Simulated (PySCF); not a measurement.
**C₅H₇N: NMR shifts, electronic excitations and K edges in gas and solvents**

Aim: compute the NMR shifts, electronic excitations and K edges of C₅H₇N (`Cn1cccc1`), and see what a dielectric continuum does where one was used.

Computed with PySCF 2.14.0, with density-fitted response routines of our own, on a single molecule, in the gas phase or a continuum. Atoms are numbered from 0 throughout.

## (1) The starting structure

13 atoms, charge 0, multiplicity 1; geometry from: GFN2-xTB. The atoms were then displaced at random by about 0.01 Å, so the start is not that level's minimum.

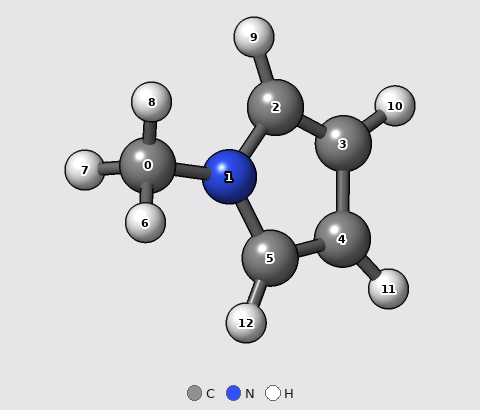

As it starts; carbon grey, nitrogen blue, hydrogen white, atoms numbered.

## (2) Optimising the geometry at PBE0-D3(BJ)/def2-SVP

What the job is given:

```
{"job": {"xc": "PBE0", "basis": "def2-SVP", "d3": "d3bj", "grid": 1, "shake": 0.01, "kind": "geom"}, "charge": 0, "multiplicity": 1}
C      1.866870    -0.008960     0.245410
N      0.415860     0.000780     0.074490
C     -0.380170    -1.106740     0.014840
C     -1.622290    -0.715760    -0.191280
C     -1.660190     0.680250    -0.281130
C     -0.366780     1.103760    -0.108910
H      2.165210     0.939390     0.728900
H      2.372100    -0.049720    -0.730120
H      2.153510    -0.821540     0.878290
H      0.056840    -2.086930     0.153070
H     -2.516140    -1.366800    -0.260400
H     -2.504770     1.317660    -0.421210
H      0.025780     2.097740    -0.112280
```

On the command line:

```sh
OMP_NUM_THREADS=1 python probes_run.py task.json out
```

One launch serves the whole session: the jobs run in the order shown.

Output:

```text
step   0  E = -249.01011697  max force = 0.084375
step   1  E = -249.01668444  max force = 0.014218
step   2  E = -249.01691741  max force = 0.004259
step   3  E = -249.01667120  max force = 0.007204
step   4  E = -249.01691897  max force = 0.002503
step   5  E = -249.01696178  max force = 0.000620
step   6  E = -249.01696479  max force = 0.000618
step   7  E = -249.01696629  max force = 0.000505
step   8  E = -249.01696809  max force = 0.000170
optimisation converged
```

Wall time 39 s (1 thread of Arm Neoverse V1, shared host); peak memory 0.5 GiB.

Step by step: (the energy doesn't fall at every step)

```csv
step,energy from step 0 (eV),largest force component (eV/Å)
0,0.0000,4.3387
1,-0.1787,0.7311
2,-0.1850,0.2190
3,-0.1783,0.3704
4,-0.1851,0.1287
5,-0.1863,0.0319
6,-0.1863,0.0318
7,-0.1864,0.0260
8,-0.1864,0.0087
```

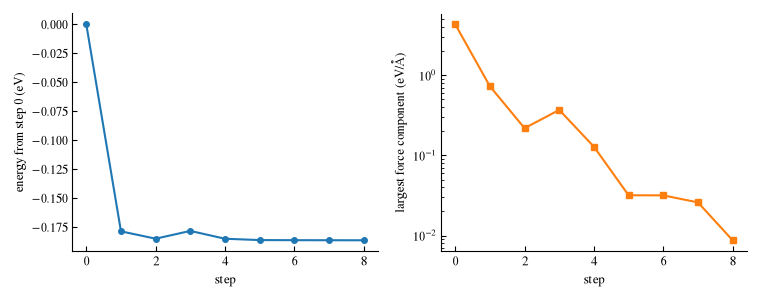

Energy and force, step by step.

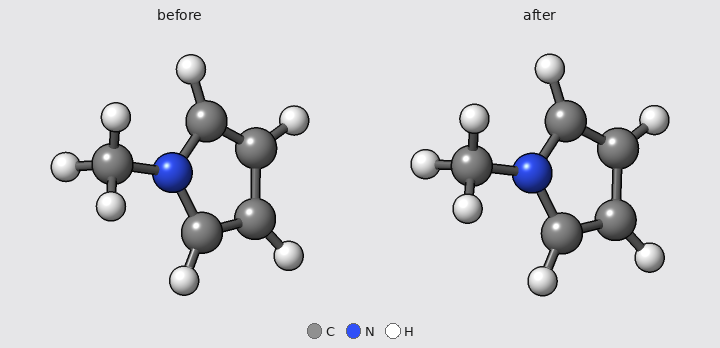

The geometry before (left) and after (right).

Close pairs (by a distance rule), those that changed most:

```
  bond  before (Å)  after (Å)  change (Å)
 C2–C3       1.318      1.379      +0.061
 C0–H8       1.069      1.099      +0.030
 C0–N1       1.461      1.439      -0.022
 C3–C4       1.399      1.421      +0.021
C4–H11       1.067      1.088      +0.021
C5–H12       1.069      1.088      +0.020
C3–H10       1.108      1.088      -0.020
 C4–C5       1.372      1.379      +0.007
```

The final coordinates are the input of the step that follows.

| at the end point | value |
| --- | --- |
| point group (found at 0.08 Å tolerance) | C1 |
| rotational constants (GHz, main isotopes) | 8.726, 3.578, 2.580 |
| dipole moment (D) | 2.24 |

## (3) Shielding tensors: PBE0/pcSseg-1 in acetone

What the job is given:

```
{"job": {"kind": "nmr", "xc": "PBE0", "basis": "pcSseg-1", "solvent": "acetone", "pop": true}, "charge": 0, "multiplicity": 1}
C      1.716144     0.550633     0.360269
N      0.282572     0.544199     0.238763
C     -0.501028    -0.576268     0.180832
C     -1.806146    -0.183872    -0.031816
C     -1.807554     1.234400    -0.111535
C     -0.502973     1.649698     0.055549
H      2.047045     1.504911     0.791948
H      2.212357     0.417830    -0.615476
H      2.041041    -0.257494     1.030751
H     -0.065811    -1.566695     0.300021
H     -2.666646    -0.845654    -0.109232
H     -2.668641     1.882430    -0.263190
H     -0.069173     2.647907     0.062457
```

Method: GIAO PBE0/pcSseg-1 NMR shielding, non-relativistic, IEF-PCM acetone.

Output:

```text
coarse grid: 10832 points
cycle   1  E = -249.0874252093  dE =  9.810e-01  |g| = 3.785e-01  |ddm| = 3.229e+00
cycle   2  E = -249.0658925938  dE =  2.153e-02  |g| = 4.956e-01  |ddm| = 7.436e-01
cycle   3  E = -249.1250068632  dE = -5.911e-02  |g| = 8.320e-02  |ddm| = 4.241e-01
cycle   4  E = -249.1265076994  dE = -1.501e-03  |g| = 2.590e-02  |ddm| = 8.196e-02
cycle   5  E = -249.1266595361  dE = -1.518e-04  |g| = 5.005e-03  |ddm| = 2.296e-02
cycle   6  E = -249.1266641297  dE = -4.594e-06  |g| = 1.825e-03  |ddm| = 4.251e-03
final grid: 104640 points
cycle   7  E = -249.1604484863  dE = -2.840e-05  |g| = 7.221e-03  |ddm| = 3.261e-02
cycle   8  E = -249.1604455618  dE =  2.924e-06  |g| = 8.285e-03  |ddm| = 1.277e-02
cycle   9  E = -249.1604617586  dE = -1.620e-05  |g| = 9.910e-04  |ddm| = 6.388e-03
cycle  10  E = -249.1604619545  dE = -1.959e-07  |g| = 2.308e-04  |ddm| = 6.932e-04
cycle  11  E = -249.1604619632  dE = -8.698e-09  |g| = 9.088e-05  |ddm| = 1.970e-04
cycle  12  E = -249.1604619652  dE = -2.031e-09  |g| = 2.309e-05  |ddm| = 9.169e-05
cycle  13  E = -249.1604619653  dE = -1.314e-10  |g| = 3.916e-06  |ddm| = 2.120e-05
converged SCF energy = -249.1604619653

GIAO shielding tensors (ppm)
atom      isotropic    diamagn.    paramagn.     s11        s22        s33       span
  0 C      148.588     243.624     -95.036    127.642    130.172    187.950     60.308
  1 N       81.612     329.722    -248.109    -23.704     88.750    179.791    203.495
  2 C       58.492     252.486    -193.993    -14.994     60.950    129.520    144.514
  3 C       72.032     255.546    -183.514     -7.312     62.650    160.759    168.071
  4 C       72.750     256.289    -183.539     -6.081     63.206    161.126    167.207
  5 C       58.114     251.004    -192.890    -15.318     62.188    127.472    142.790
  6 H       27.573      27.819      -0.246     22.633     26.729     33.356     10.723
  7 H       27.584      28.144      -0.561     23.811     24.436     34.505     10.694
  8 H       27.518      28.363      -0.844     22.617     26.445     33.492     10.875
  9 H       24.400      31.775      -7.375     21.148     25.531     26.520      5.372
 10 H       24.933      31.363      -6.431     22.494     25.269     27.035      4.541
 11 H       24.974      30.799      -5.824     22.528     25.272     27.122      4.594
 12 H       24.441      30.340      -5.899     21.244     25.565     26.513      5.269
```

Run time: 11 s. Hardware: 1 thread of Arm Neoverse V1, shared host; peak memory 0.77 GiB.

The references, computed at this level on geometries of the same kind, shield at (ppm): 1H TMS 31.24, 13C TMS 185.4, 15N NH3 268.4. Their shielding less the atom's gives the shift. The references are single molecules in the same continuum, so shifts against H2O, NH3, PH3, H3PO4 or CFCl3 are not on the usual liquid scales and can be off by tens of ppm. Atoms listed in one row are averaged.

| atoms | environment | σ (ppm) | δ (ppm) |
| --- | --- | --- | --- |
| C2, C5 | aromatic CH next to a ring nitrogen | 58.3 | 127.1 |
| C3, C4 | aromatic CH | 72.4 | 113.0 |
| C0 | methyl carbon bonded to N | 148.6 | 36.8 |
| H9, H12 | hydrogen on an aromatic CH next to a ring nitrogen | 24.42 | 6.82 |
| H10, H11 | hydrogen on an aromatic CH | 24.95 | 6.29 |
| H6, H7, H8 | hydrogen on a methyl carbon bonded to N | 27.56 | 3.68 |
| N1 | pyrrole-type ring nitrogen | 81.6 | 186.8 |

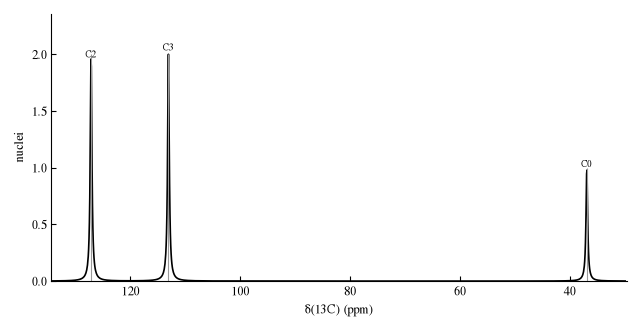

13C lines at the computed shifts, without couplings. Lines are broadened to a width of 0.36 ppm (Lorentzian).

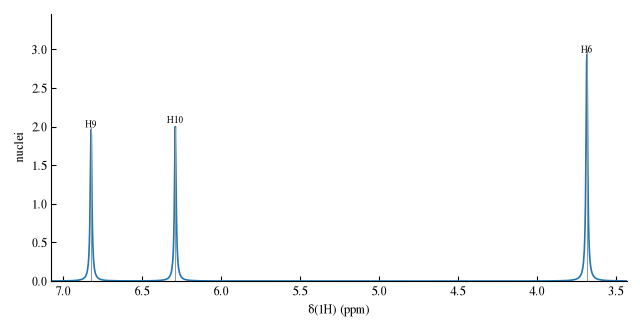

1H lines at the computed shifts, without couplings. Lines are broadened to a width of 0.01 ppm (Lorentzian).

Charges from the same density, by scheme (e):

```
 atoms  Mulliken    IAO  Hirshfeld  ESP fit
    C0     -0.06  -0.31      -0.05    -0.45
    N1     -0.60  -0.06      -0.01     0.36
C2, C5      0.13  -0.13      -0.05    -0.34
C3, C4     -0.22  -0.25      -0.12    -0.28
```

IAO charges:

C0 -0.31; N1 -0.06; C2 -0.13; C3 -0.24; C4 -0.25; C5 -0.13; H6 0.17; H7 0.16; H8 0.16; H9 0.16; H10 0.16; H11 0.16; H12 0.16

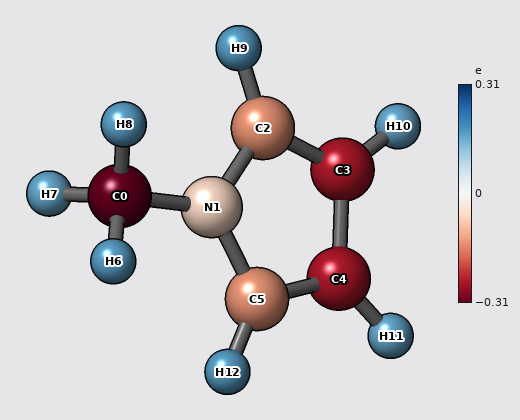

IAO charges, as colours on the atoms.

Mayer bond orders: C0–N1 0.91, N1–C2 1.15, C2–C3 1.50, C3–C4 1.35, C4–C5 1.50, C5–N1 1.15.

Ring of atoms N1, C2, C3, C4, C5: NICS(0) -13.8, NICS(1) -11.2, NICS(1)zz -29.8 ppm (means of both faces).

## (4) Nuclear shieldings: PBE0/pcSseg-1 in chloroform

Same as in step 3 but for these lines:

```diff
@@ -1,2 +1,2 @@
-{"job": {"kind": "nmr", "xc": "PBE0", "basis": "pcSseg-1", "solvent": "acetone", "pop": true}, "charge": 0, "multiplicity": 1}
+{"job": {"kind": "nmr", "xc": "PBE0", "basis": "pcSseg-1", "solvent": "chloroform", "pop": false}, "charge": 0, "multiplicity": 1}
 C      1.716144     0.550633     0.360269
```

Method: GIAO PBE0/pcSseg-1 NMR shielding, non-relativistic, IEF-PCM chloroform.

Output:

```text
coarse grid: 10832 points
cycle   1  E = -249.0842031434  dE =  9.841e-01  |g| = 3.835e-01  |ddm| = 3.230e+00
cycle   2  E = -249.0594991170  dE =  2.470e-02  |g| = 5.116e-01  |ddm| = 7.845e-01
cycle   3  E = -249.1228376906  dE = -6.334e-02  |g| = 8.706e-02  |ddm| = 4.511e-01
cycle   4  E = -249.1245065327  dE = -1.669e-03  |g| = 2.655e-02  |ddm| = 8.742e-02
cycle   5  E = -249.1246666064  dE = -1.601e-04  |g| = 5.157e-03  |ddm| = 2.421e-02
cycle   6  E = -249.1246714910  dE = -4.885e-06  |g| = 1.862e-03  |ddm| = 4.391e-03
final grid: 104640 points
cycle   7  E = -249.1584726482  dE = -2.813e-05  |g| = 7.324e-03  |ddm| = 3.237e-02
cycle   8  E = -249.1584692265  dE =  3.422e-06  |g| = 8.504e-03  |ddm| = 1.319e-02
cycle   9  E = -249.1584862672  dE = -1.704e-05  |g| = 1.009e-03  |ddm| = 6.638e-03
cycle  10  E = -249.1584864698  dE = -2.027e-07  |g| = 2.417e-04  |ddm| = 7.214e-04
cycle  11  E = -249.1584864795  dE = -9.680e-09  |g| = 9.536e-05  |ddm| = 2.135e-04
cycle  12  E = -249.1584864817  dE = -2.250e-09  |g| = 2.352e-05  |ddm| = 9.735e-05
cycle  13  E = -249.1584864819  dE = -1.363e-10  |g| = 4.317e-06  |ddm| = 2.244e-05
converged SCF energy = -249.1584864819

GIAO shielding tensors (ppm)
atom      isotropic    diamagn.    paramagn.     s11        s22        s33       span
  0 C      148.526     243.637     -95.111    127.509    130.369    187.701     60.192
  1 N       83.863     329.849    -245.987    -21.172     92.824    179.936    201.108
  2 C       59.004     252.695    -193.692    -14.544     62.387    129.167    143.711
  3 C       71.369     255.448    -184.079     -8.093     61.748    160.453    168.546
  4 C       72.098     256.148    -184.049     -6.837     62.306    160.825    167.662
  5 C       58.606     251.234    -192.627    -14.885     63.639    127.065    141.950
  6 H       27.645      27.931      -0.286     22.722     26.799     33.415     10.694
  7 H       27.607      28.228      -0.621     23.830     24.466     34.524     10.694
  8 H       27.581      28.466      -0.885     22.693     26.507     33.544     10.851
  9 H       24.501      31.867      -7.366     21.283     25.588     26.631      5.348
 10 H       24.950      31.319      -6.369     22.518     25.314     27.018      4.500
 11 H       24.992      30.732      -5.740     22.552     25.316     27.107      4.555
 12 H       24.543      30.396      -5.853     21.381     25.622     26.625      5.243
```

Wall time 9.6 s (1 thread of Arm Neoverse V1, shared host); peak memory 0.76 GiB.

Key values: δ C2 126.4, C3 113.4, C0 36.6, N1 183.9, H9 6.73, H10 6.28 ppm (means over like atoms).

## (5) NMR shieldings: WP04/pcSseg-1 in chloroform

Same as in step 4 but for these lines:

```diff
@@ -1,2 +1,2 @@
-{"job": {"kind": "nmr", "xc": "PBE0", "basis": "pcSseg-1", "solvent": "chloroform", "pop": false}, "charge": 0, "multiplicity": 1}
+{"job": {"kind": "nmr", "xc": "WP04", "basis": "pcSseg-1", "solvent": "chloroform", "pop": false}, "charge": 0, "multiplicity": 1}
 C      1.716144     0.550633     0.360269
```

Method: GIAO WP04/pcSseg-1 NMR shielding, non-relativistic, IEF-PCM chloroform.

Output:

```text
coarse grid: 10832 points
cycle   1  E = -255.4469178861  dE =  8.323e-01  |g| = 5.621e-01  |ddm| = 3.306e+00
cycle   2  E = -255.4065451230  dE =  4.037e-02  |g| = 6.838e-01  |ddm| = 1.134e+00
cycle   3  E = -255.5302088109  dE = -1.237e-01  |g| = 1.246e-01  |ddm| = 6.668e-01
cycle   4  E = -255.5336182151  dE = -3.409e-03  |g| = 4.587e-02  |ddm| = 1.283e-01
cycle   5  E = -255.5340970457  dE = -4.788e-04  |g| = 1.340e-02  |ddm| = 4.224e-02
cycle   6  E = -255.5341290526  dE = -3.201e-05  |g| = 4.382e-03  |ddm| = 9.100e-03
cycle   7  E = -255.5341329313  dE = -3.879e-06  |g| = 7.112e-04  |ddm| = 2.882e-03
final grid: 104640 points
cycle   8  E = -255.5863832716  dE = -5.147e-05  |g| = 7.364e-03  |ddm| = 4.236e-02
cycle   9  E = -255.5863774639  dE =  5.808e-06  |g| = 8.884e-03  |ddm| = 1.400e-02
cycle  10  E = -255.5863970098  dE = -1.955e-05  |g| = 1.774e-03  |ddm| = 7.819e-03
cycle  11  E = -255.5863976966  dE = -6.868e-07  |g| = 2.579e-04  |ddm| = 1.356e-03
cycle  12  E = -255.5863977095  dE = -1.284e-08  |g| = 1.002e-04  |ddm| = 2.345e-04
cycle  13  E = -255.5863977116  dE = -2.145e-09  |g| = 2.947e-05  |ddm| = 8.955e-05
cycle  14  E = -255.5863977118  dE = -2.161e-10  |g| = 5.364e-06  |ddm| = 2.548e-05
converged SCF energy = -255.5863977118

GIAO shielding tensors (ppm)
atom      isotropic    diamagn.    paramagn.     s11        s22        s33       span
  0 C      134.799     244.437    -109.638    114.899    116.987    172.512     57.613
  1 N       71.896     331.070    -259.174    -29.173     80.406    164.453    193.626
  2 C       46.772     254.028    -207.256    -28.106     49.974    118.449    146.555
  3 C       58.470     255.604    -197.134    -21.711     48.563    148.558    170.269
  4 C       59.121     255.947    -196.826    -20.609     49.065    148.908    169.517
  5 C       46.412     252.249    -205.836    -28.380     51.122    116.495    144.876
  6 H       28.108      28.135      -0.027     23.517     27.313     33.494      9.978
  7 H       28.043      28.926      -0.884     24.563     25.083     34.481      9.918
  8 H       28.046      29.162      -1.116     23.504     27.030     33.605     10.101
  9 H       25.061      32.948      -7.887     21.967     25.900     27.317      5.350
 10 H       25.505      31.739      -6.234     23.234     26.168     27.114      3.880
 11 H       25.540      30.906      -5.366     23.262     26.168     27.190      3.928
 12 H       25.096      31.021      -5.925     22.044     25.938     27.306      5.262
```

It took 9.8 s on 1 thread of Arm Neoverse V1, shared host; peak memory 0.76 GiB.

Key values: δ C2 126.5, C3 114.3, C0 38.3, N1 177.7, H9 6.47, H10 6.03 ppm (means over like atoms).

## (6) Shielding tensors: wB97X-D/pcSseg-1 in chloroform

Same as in step 5 but for these lines:

```diff
@@ -1,2 +1,2 @@
-{"job": {"kind": "nmr", "xc": "WP04", "basis": "pcSseg-1", "solvent": "chloroform", "pop": false}, "charge": 0, "multiplicity": 1}
+{"job": {"kind": "nmr", "xc": "wB97X-D", "basis": "pcSseg-1", "solvent": "chloroform", "pop": false}, "charge": 0, "multiplicity": 1}
 C      1.716144     0.550633     0.360269
```

With the program's defaults for keys left out, this is: GIAO wB97X-D/pcSseg-1 NMR shielding, non-relativistic, IEF-PCM chloroform.

Output:

```text
coarse grid: 10832 points
cycle   1  E = -249.3020072897  dE =  1.228e+00  |g| = 3.069e-01  |ddm| = 3.197e+00
cycle   2  E = -249.3120242258  dE = -1.002e-02  |g| = 2.811e-01  |ddm| = 5.311e-01
cycle   3  E = -249.3298006760  dE = -1.778e-02  |g| = 4.831e-02  |ddm| = 2.186e-01
cycle   4  E = -249.3302685861  dE = -4.679e-04  |g| = 2.401e-02  |ddm| = 5.678e-02
cycle   5  E = -249.3303945941  dE = -1.260e-04  |g| = 2.800e-03  |ddm| = 1.993e-02
cycle   6  E = -249.3303966883  dE = -2.094e-06  |g| = 1.116e-03  |ddm| = 3.908e-03
final grid: 104640 points
cycle   7  E = -249.3685496329  dE = -1.452e-04  |g| = 5.617e-03  |ddm| = 4.002e-02
cycle   8  E = -249.3685501029  dE = -4.700e-07  |g| = 6.229e-03  |ddm| = 9.392e-03
cycle   9  E = -249.3685574234  dE = -7.321e-06  |g| = 5.033e-04  |ddm| = 3.365e-03
cycle  10  E = -249.3685574791  dE = -5.569e-08  |g| = 3.584e-04  |ddm| = 1.069e-03
cycle  11  E = -249.3685575104  dE = -3.130e-08  |g| = 4.784e-05  |ddm| = 3.427e-04
cycle  12  E = -249.3685575112  dE = -7.738e-10  |g| = 1.875e-05  |ddm| = 8.613e-05
converged SCF energy = -249.3685575112

GIAO shielding tensors (ppm)
atom      isotropic    diamagn.    paramagn.     s11        s22        s33       span
  0 C      148.338     243.434     -95.096    127.390    130.886    186.738     59.348
  1 N       84.358     330.145    -245.787    -22.725     94.233    181.567    204.292
  2 C       57.369     253.258    -195.889    -18.262     61.328    129.041    147.302
  3 C       70.510     256.036    -185.525    -10.764     61.473    160.822    171.586
  4 C       71.193     256.843    -185.650     -9.595     62.000    161.173    170.768
  5 C       56.996     251.981    -194.985    -18.585     62.576    126.998    145.583
  6 H       27.788      28.086      -0.299     22.868     26.980     33.514     10.646
  7 H       27.779      28.422      -0.643     24.028     24.688     34.620     10.592
  8 H       27.729      28.633      -0.904     22.847     26.693     33.646     10.799
  9 H       24.577      32.022      -7.444     21.368     25.637     26.728      5.361
 10 H       25.049      31.292      -6.243     22.638     25.433     27.077      4.440
 11 H       25.090      30.656      -5.566     22.673     25.435     27.161      4.488
 12 H       24.621      30.525      -5.904     21.469     25.671     26.722      5.253
```

It took 12 s on 1 thread of Arm Neoverse V1, shared host; peak memory 0.78 GiB.

In short: δ C2 128.1, C3 114.4, C0 36.9, N1 181.8, H9 6.76, H10 6.29 ppm (means over like atoms).

(Continued in part 2 of 2.)
